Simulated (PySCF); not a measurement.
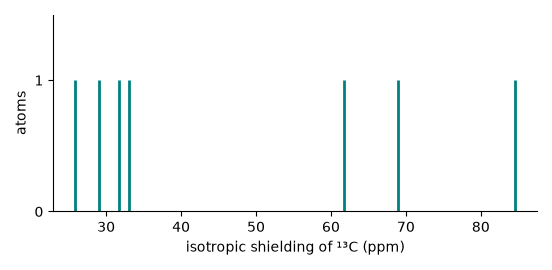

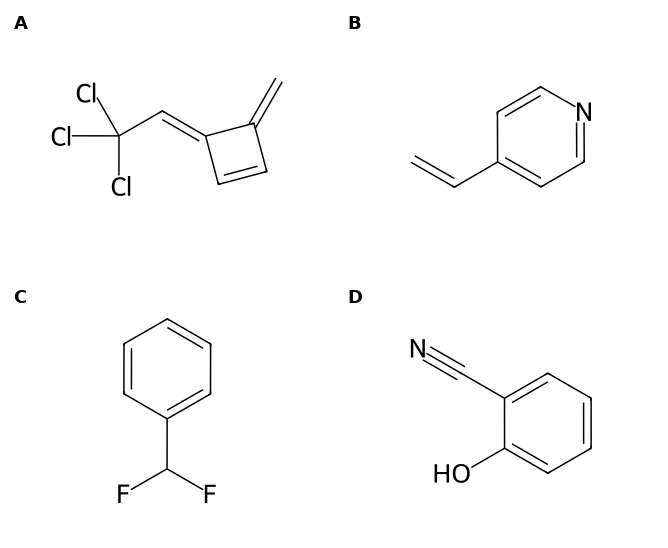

The sticks are computed shieldings of one of the molecules, for one fixed geometry (GFN2-xTB) with near-equal lines merged to their mean. Low shielding means a high chemical shift. Method: GIAO PBE0/pcSseg-1 NMR shielding, non-relativistic, gas phase (PySCF 2.14.0).

Which molecule gives this pattern?

Answer. A, `C=C1C=C/C1=C\C(Cl)(Cl)Cl`. Its 7 C atoms give lines at 25.9, 29.0, 31.7, 33.0, 61.7, 69.0, 84.6 ppm.

Cost: 4 timed runs behind this (PBE0/pcSseg-1 NMR shielding; inputs of 14 to 15 atoms) took 25 to 57 s of wall time each, on one thread (processor not recorded).
